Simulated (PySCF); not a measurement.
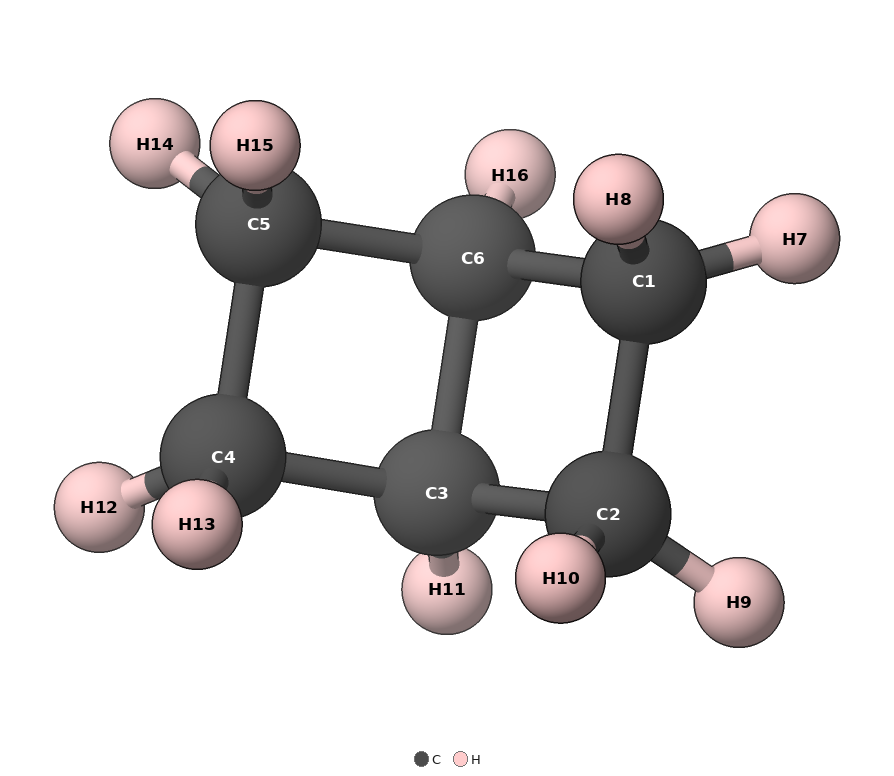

The computed structure is the end point of a PBE0-D3(BJ)/def2-SVP optimisation. No frequency run is at hand to confirm it as a minimum. Method: TDDFT CAM-B3LYP/def2-SVPD, vertical, gas phase, core orbitals frozen in the response (PySCF 2.14.0), and the same with a continuum solvent (IEF-PCM, Bondi radii x 1.2, gas-phase geometry).

How do dipole (D), HOMO–LUMO gap (eV), lowest singlet (eV) change in cyclohexane (ε = 2.0), dimethylsulfoxide (ε = 46.8)?

```
           medium  dipole (D)  HOMO–LUMO gap (eV)  lowest singlet (eV)
        gas phase        0.16               10.60                 7.56
      cyclohexane        0.18               10.61                 7.56
dimethylsulfoxide        0.19               10.63                 7.58
```

Cost: 3 timed runs behind this (TDDFT CAM-B3LYP/def2-SVPD; inputs of 16 atoms) needed 29 to 35 s of wall time each, on one thread (processor not recorded).
